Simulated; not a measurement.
```sh
dft run in.yaml --threads 2 --pin off --events-out ev --progress --plain --max-ram 4352MiB
```

```yaml
crystal:
  periodic: [false, false, false]
  atoms:
    - {symbol: F, position_ang: [-0.712750, -2.308646, 0.104667]}
    - {symbol: C, position_ang: [-0.123951, 0.759273, -0.562086]}
    - {symbol: F, position_ang: [0.559885, 0.788724, -1.700987]}
    - {symbol: H, position_ang: [-1.173416, 0.994237, -0.705925]}
    - {symbol: C, position_ang: [0.445941, 0.470864, 0.595289]}
    - {symbol: H, position_ang: [1.505638, 0.260563, 0.666576]}
    - {symbol: H, position_ang: [-0.152317, 0.485987, 1.496303]}
    - {symbol: H, position_ang: [-0.349030, -1.451002, 0.106162]}
basis:
  gaussian: {orbitals: def2-SVP}
correlation: {method: ccsd_t}
```

Describe the molecule in this file.

It has 8 atoms: 2 carbon, 4 hydrogen and 2 fluorine (C₂H₄F₂). Judged by distances it falls into 2 fragments: HF, C2H3F. This geometry has C1 symmetry. Coordination: 2 C trigonal planar.

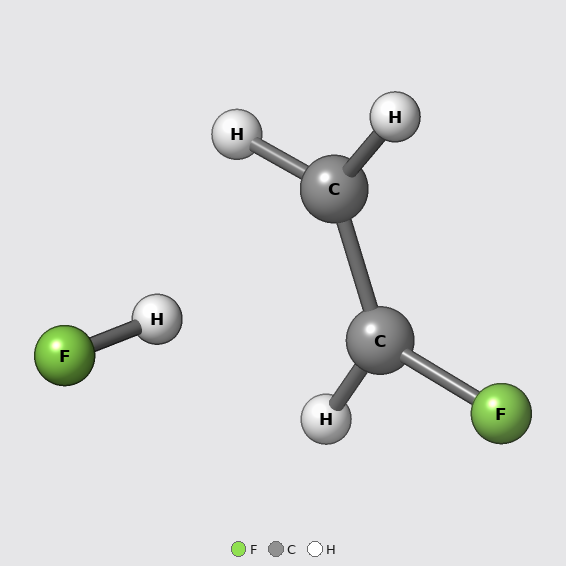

Timing: the CCSD(T)/def2-SVP run behind this (8 atoms in its input) needed 4.5 s (wall time) on 2 threads of Arm Neoverse N1. The host was shared, and the program was a development build.
